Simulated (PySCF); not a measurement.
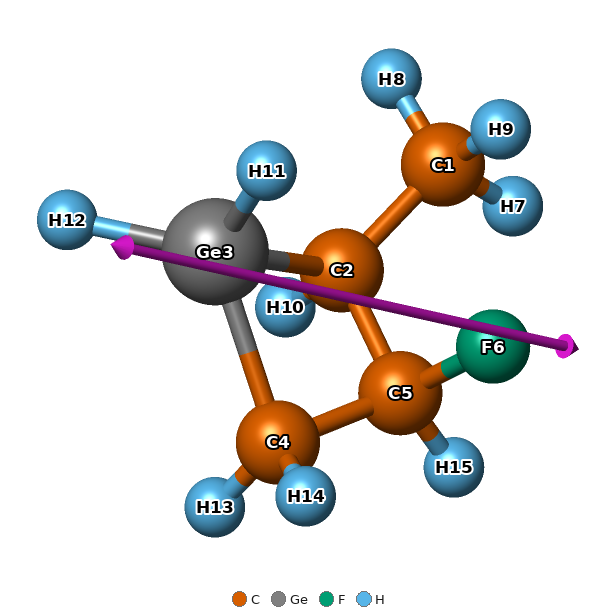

The double arrow shows the direction of the transition dipole to excited singlet state 1 (its length means nothing). The geometry was computed by an optimisation with GFN2-xTB. No frequency run is at hand to confirm it as a minimum. Properties computed with TDDFT PBE0/def2-SVPD, vertical, gas phase, core orbitals frozen in the response (PySCF 2.14.0).

How is the transition polarised?

Answer. Nearly parallel to the C2–Ge3 bond.

Give its energy, strength and character.

Answer. 6.74 eV (184 nm), oscillator strength 0.037, mainly HOMO → LUMO (weight 0.73); transition dipole 1.21 D.

The geometry is semi-empirical. Around Ge such bond lengths and angles can be off by a tenth of an ångström or more and by several degrees, and values that hang on the shape move with them.

Cost: the TDDFT PBE0/def2-SVPD run behind this (15 atoms in its input) took 68 s of wall time on one thread of Arm Neoverse N1, with a peak memory of 0.86 GiB. The host was shared with other jobs.
